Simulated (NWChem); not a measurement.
# A workflow on the pair GaHCl2···CHN

We compute a single-point energy (singlet CH2Cl2GaN, PBE/3-21G), then a single-point energy (singlet GaHCl2, PBE/3-21G), then the energy (singlet CHN, PBE/3-21G), then the energy (singlet GaHCl2, PBE/3-21G), then the energy (singlet CHN, PBE/3-21G) of CH2Cl2GaN and its partners. 

Program for the calculation: NWChem 7.3.0.

## 1. The structure to begin with

The species is CH2Cl2GaN (7 atoms), meant as a singlet with charge 0. The two molecules were placed rigidly side by side, at 1.3 times their contact distance; the pair isn't optimised.

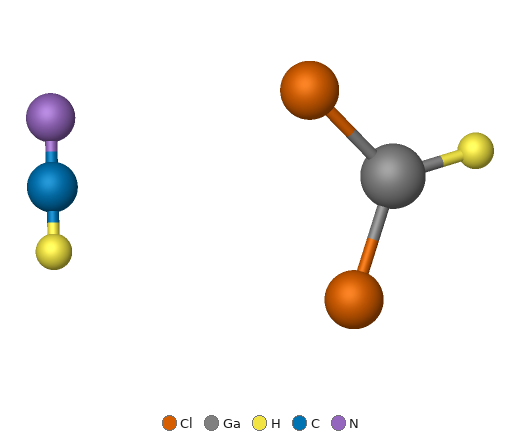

The structure, seen from a chosen angle (chlorine orange, gallium grey, hydrogen yellow, carbon blue, nitrogen purple).

## 2. A single-point energy at PBE/3-21G (run 1)

mymol.nw

```
start mymol
memory stack 880 mb heap 220 mb global 1100 mb

geometry units angstroms noautosym nocenter noautoz
   Cl   -1.954980   -0.084120   -0.558320
   Ga    0.090430    0.158980   -0.024320
   Cl    1.017120   -1.564820    0.810880
   H     0.847420    1.489980   -0.228220
   C    -3.354120   -4.414500   -0.790800
   N    -4.012500   -3.758210   -1.460360
   H    -2.740570   -5.027310   -0.166280
end

basis spherical bse
   * library 3-21G
end

dft
   xc xpbe96 cpbe96
   grid fine
   convergence energy 1e-08
   maxiter 100
   mulliken
   print low
end

task dft energy
```

The run is started by

```
nwchem mymol.nw > mymol.out
```

The program printed, shortened:

```text
[...]
 d= 0,ls=0.0,diis     1  -2924.0131450019 -3.36D+03  3.22D-02  1.12D+00     0.7
[...]
 d= 0,ls=0.0,diis    12  -2924.1627623138 -3.94D-10  1.52D-07  1.21D-10     5.8
         Total DFT energy =    -2924.162762313827
      One electron energy =    -4934.269331953058
           Coulomb energy =     1717.865872041997
    Exchange-Corr. energy =     -143.625242362167
 Nuclear repulsion energy =      435.865939959401
[...]
      Total Density - Mulliken Population Analysis
     ---------------------------------------------
    Atom       Charge   Shell Charges
 -----------   ------   -------------------------------------------------------
    1 Cl  17    17.30   2.00  1.95  5.89  1.17  3.07  0.88  2.34
    2 Ga  31    30.36   2.00  2.00  6.00  1.99  5.95  0.97  1.25  0.14  0.15  9.92
    3 Cl  17    17.31   2.00  1.95  5.89  1.17  3.07  0.88  2.35
    4 H    1     1.04   0.40  0.63
    5 C    6     5.91   1.98  0.44  1.68  0.66  1.15
    6 N    7     7.39   1.99  0.43  1.71  1.55  1.71
    7 H    1     0.69   0.45  0.24
[...]
```

It took 6.6 s on 1 thread of AMD EPYC 9R14 (Zen 4), shared host; peak memory 0.12 GiB.

## 3. GaHCl2: the energy at PBE/3-21G (run 2)

cl2gah.nw

```
start cl2gah
title "Cl2GaH"
memory total 2200 mb
geometry units atomic noautosym nocenter noautoz
   Cl    -3.69437678    -0.15896376    -1.05507189
   Ga     0.17088793     0.30042866    -0.04595814
   Cl     1.92207824    -2.95708123     1.53234112
   H      1.60139171     2.81565413    -0.43127330
end
basis spherical bse
   Cl library 3-21G
   Ga library 3-21G
   H library 3-21G
end
dft
   xc xpbe96 cpbe96
   grid fine
   convergence energy 1e-08
   maxiter 100
   mulliken
   print low
end
task dft energy
```

The run is started by

```
nwchem cl2gah.nw > cl2gah.out
```

The program printed, shortened:

```text
[...]
 d= 0,ls=0.0,diis     1  -2831.2970336446 -3.15D+03  3.47D-02  5.12D-01     0.5
[...]
 d= 0,ls=0.0,diis     8  -2831.3712156420  8.63D-09  6.54D-06  1.02D-07     2.5
         Total DFT energy =    -2831.371215641992
      One electron energy =    -4579.907477683642
           Coulomb energy =     1558.823104367385
    Exchange-Corr. energy =     -131.170308708546
 Nuclear repulsion energy =      320.883466382812
[...]
      Total Density - Mulliken Population Analysis
     ---------------------------------------------
    Atom       Charge   Shell Charges
 -----------   ------   -------------------------------------------------------
    1 Cl  17    17.31   2.00  1.95  5.89  1.17  3.07  0.88  2.34
    2 Ga  31    30.35   2.00  2.00  6.00  1.99  5.95  0.97  1.25  0.13  0.14  9.92
    3 Cl  17    17.31   2.00  1.95  5.89  1.17  3.07  0.88  2.34
    4 H    1     1.04   0.40  0.63
[...]
```

Wall time 3.3 s (1 thread of AMD EPYC 9R14 (Zen 4), shared host); peak memory 0.11 GiB.

## 4. CHN: the energy at PBE/3-21G (run 3)

calc.nw

```
start calc
memory stack 880 mb heap 220 mb global 1100 mb
geometry units au noautosym nocenter noautoz
 C     -6.33836819    -8.34219598    -1.49439542
 N     -7.58252608    -7.10198762    -2.75968044
 H     -5.17892673    -9.50023904    -0.31422366
end
basis spherical bse
 C library 3-21G
 N library 3-21G
 H library 3-21G
end
dft
 xc xpbe96 cpbe96
 grid fine
 convergence energy 1e-08
 maxiter 100
 mulliken
 print low
end
task dft energy
```

The run is started by

```
nwchem calc.nw > calc.out
```

The program printed, shortened:

```text
[...]
 d= 0,ls=0.0,diis     1    -92.7168054502 -1.17D+02  7.04D-02  6.02D-01     0.1
[...]
 d= 0,ls=0.0,diis     8    -92.7912301388  5.52D-09  5.05D-06  5.55D-08     0.4
         Total DFT energy =      -92.791230138822
      One electron energy =     -172.380546979454
           Coulomb energy =       68.001033321917
    Exchange-Corr. energy =      -12.455727227887
 Nuclear repulsion energy =       24.044010746602
[...]
      Total Density - Mulliken Population Analysis
     ---------------------------------------------
    Atom       Charge   Shell Charges
 -----------   ------   -------------------------------------------------------
    1 C    6     5.92   1.98  0.44  1.68  0.66  1.15
    2 N    7     7.39   1.99  0.43  1.71  1.55  1.71
    3 H    1     0.69   0.45  0.24
[...]
```

It took 0.94 s on 1 thread of AMD EPYC 9R14 (Zen 4), shared host; peak memory 0.11 GiB.

## 5. GaHCl2 among ghost functions: a single-point energy at PBE/3-21G (with ghost functions) (run 4)

mymol.nw

```
start mymol
memory stack 880 mb heap 220 mb global 1100 mb
charge 0
geometry units angstroms noautosym nocenter noautoz
  Cl    -1.954980    -0.084120    -0.558320
  Ga     0.090430     0.158980    -0.024320
  Cl     1.017120    -1.564820     0.810880
  H      0.847420     1.489980    -0.228220
  bqC     -3.354120    -4.414500    -0.790800
  bqN     -4.012500    -3.758210    -1.460360
  bqH     -2.740570    -5.027310    -0.166280
end
basis spherical bse
  Cl library 3-21G
  Ga library 3-21G
  H library 3-21G
  bqC library C 3-21G
  bqN library N 3-21G
  bqH library H 3-21G
end
dft
  xc xpbe96 cpbe96
  grid fine
  convergence energy 1e-08
  maxiter 100
  mulliken
  print low
end
task dft energy
```

The run is started by

```
nwchem mymol.nw > mymol.out
```

The program printed, shortened:

```text
[...]
 d= 0,ls=0.0,diis     1  -2831.2971154919 -3.15D+03  2.48D-02  5.12D-01     0.7
[...]
 d= 0,ls=0.0,diis     8  -2831.3712979243  8.95D-09  4.74D-06  1.05D-07     3.8
         Total DFT energy =    -2831.371297924340
      One electron energy =    -4579.904316604445
           Coulomb energy =     1558.819673679512
    Exchange-Corr. energy =     -131.170144429195
 Nuclear repulsion energy =      320.883489429788
[...]
      Total Density - Mulliken Population Analysis
     ---------------------------------------------
    Atom       Charge   Shell Charges
 -----------   ------   -------------------------------------------------------
    1 Cl  17    17.31   2.00  1.95  5.89  1.17  3.07  0.88  2.34
    2 Ga  31    30.35   2.00  2.00  6.00  1.99  5.95  0.97  1.25  0.13  0.14  9.92
    3 Cl  17    17.31   2.00  1.95  5.89  1.17  3.07  0.88  2.34
    4 H    1     1.04   0.40  0.63
    5 X    0     0.00  -0.00 -0.00 -0.00  0.00  0.00
    6 X    0    -0.00   0.00  0.00 -0.00 -0.00  0.00
    7 X    0     0.00   0.00  0.00
[...]
```

Run time: 4.5 s. Hardware: 1 thread of AMD EPYC 9R14 (Zen 4), shared host; peak memory 0.12 GiB.

## 6. CHN among ghost functions: the energy at PBE/3-21G (with ghost functions) (run 5)

input.nw

```
start input
memory stack 880 mb heap 220 mb global 1100 mb
charge 0
geometry noautosym nocenter noautoz
  C       -3.354120      -4.414500      -0.790800
  N       -4.012500      -3.758210      -1.460360
  H       -2.740570      -5.027310      -0.166280
  bqCl    -1.954980    -0.084120    -0.558320
  bqGa     0.090430     0.158980    -0.024320
  bqCl     1.017120    -1.564820     0.810880
  bqH      0.847420     1.489980    -0.228220
end
basis spherical bse
  C library 3-21G
  N library 3-21G
  H library 3-21G
  bqCl library Cl 3-21G
  bqGa library Ga 3-21G
  bqH library H 3-21G
end
dft
  xc xpbe96 cpbe96
  grid fine
  convergence energy 1e-08
  maxiter 100
  mulliken
  noprint "final vectors analysis"
end
task dft energy
```

The run is started by

```
nwchem input.nw > input.out
```

The program printed, shortened:

```text
[...]
          Wavefunction type:  closed shell.
          No. of atoms     :     7
          No. of electrons :    14
[...]
          Charge           :     0
          Spin multiplicity:     1
[...]
          AO basis - number of functions:    70
[...]
              XC Information
              --------------
          PerdewBurkeErnzerhof Exchange Functional  1.000
            Perdew 1991 LDA Correlation Functional  1.000 local
           PerdewBurkeErnz. Correlation Functional  1.000 non-local
[...]
 d= 0,ls=0.0,diis     1    -92.7170211130 -1.17D+02  2.01D-02  6.02D-01     0.6
[...]
 d= 0,ls=0.0,diis     8    -92.7914389550  5.41D-09  1.43D-06  5.43D-08     3.1
         Total DFT energy =      -92.791438954976
      One electron energy =     -172.376788522605
           Coulomb energy =       67.996576537478
    Exchange-Corr. energy =      -12.455239446134
 Nuclear repulsion energy =       24.044012476284
[...]
      Total Density - Mulliken Population Analysis
     ---------------------------------------------
    Atom       Charge   Shell Charges
 -----------   ------   -------------------------------------------------------
    1 C    6     5.91   1.98  0.44  1.68  0.66  1.15
    2 N    7     7.39   1.99  0.43  1.71  1.55  1.71
    3 H    1     0.69   0.45  0.24
    4 X    0     0.00   0.00  0.00 -0.00  0.00 -0.00 -0.00  0.00
    5 X    0     0.00  -0.00 -0.00 -0.00 -0.00 -0.00 -0.00 -0.00  0.00  0.00 -0.00
    6 X    0    -0.00   0.00 -0.00 -0.00  0.00  0.00 -0.00 -0.00
    7 X    0    -0.00  -0.00 -0.00
[...]
```

Wall time 3.9 s (1 thread of AMD EPYC 9R14 (Zen 4), shared host); peak memory 0.12 GiB.

## 7. Summary of results

| quantity | value |
| --- | --- |
| run 1, PBE/3-21G: total energy | -2924.16276 Eh |
| GaHCl2: total energy | -2831.37122 Eh |
| CHN: total energy | -92.79123 Eh |
| GaHCl2 among ghost functions: total energy | -2831.37130 Eh |
| CHN among ghost functions: total energy | -92.79144 Eh |
| CHN among ghost functions: dipole moment | 2.65 D |
| interaction energy of the rigid parts GaHCl2 and CHN (parts in their own basis; closest atoms 4.31 Å apart) | -0.009 eV |
| interaction energy of the rigid parts GaHCl2 and CHN (parts in the whole basis, counterpoise; closest atoms 4.31 Å apart) | -0.001 eV |

In words: The interaction energy of the rigid parts GaHCl2 and CHN (parts in their own basis; closest atoms 4.31 Å apart) is −0.01 eV (−0.2 kcal/mol). Without counterpoise this holds the superposition error of the basis. The interaction energy of the rigid parts GaHCl2 and CHN (parts in the whole basis, counterpoise; closest atoms 4.31 Å apart) is −0.00 eV (−0.0 kcal/mol). The basis-set superposition error is 0.8 kJ/mol.
